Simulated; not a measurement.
# Rh/BeO/Rh, plane by plane

A film of BeO between Rh on both sides, with empty space beyond the electrodes. The atoms were relaxed with PBE.

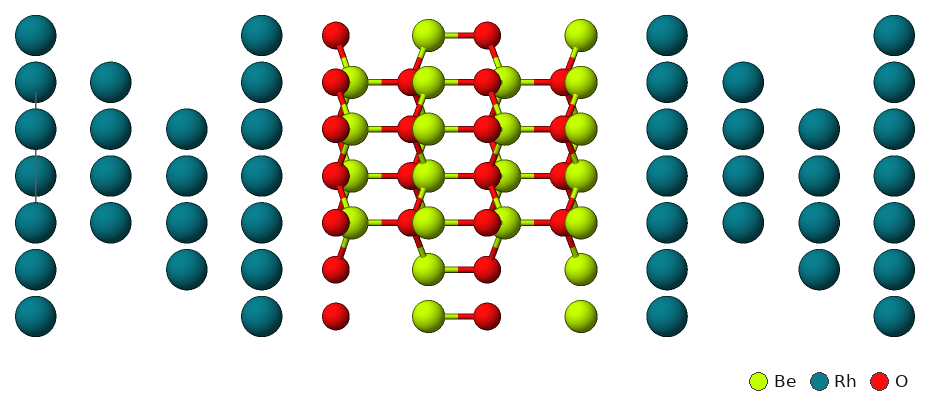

BeO has the wurtzite structure here. Left to right the picture shows four planes of Rh, eight planes that each hold Be or O, and four planes of Rh. From its first to its last plane the BeO film measures 7.09 Å. Next to it the electrodes' nearest planes stand 2.14 Å away on the left and 2.49 Å on the right.

| plane | atoms | distance to the next (Å) |
| --- | --- | --- |
| 1 | 1 Rh | 2.17 |
| 2 | 1 Rh | 2.20 |
| 3 | 1 Rh | 2.17 |
| 4 | 1 Rh | 2.14 |
| 5 | 1 O | 0.47 |
| 6 | 1 Be | 1.71 |
| 7 | 1 O | 0.51 |
| 8 | 1 Be | 1.69 |
| 9 | 1 O | 0.51 |
| 10 | 1 Be | 1.70 |
| 11 | 1 O | 0.51 |
| 12 | 1 Be | 2.49 |
| 13 | 1 Rh | 2.21 |
| 14 | 1 Rh | 2.20 |
| 15 | 1 Rh | 2.17 |
| 16 | 1 Rh |  |

Cost of the run (relaxation of atoms, PBE, BeRh2O, 16 atoms, k-mesh 12×12×1, cutoff 420 eV): 62 s of wall time on 4 threads of Arm Neoverse V1, shared host.
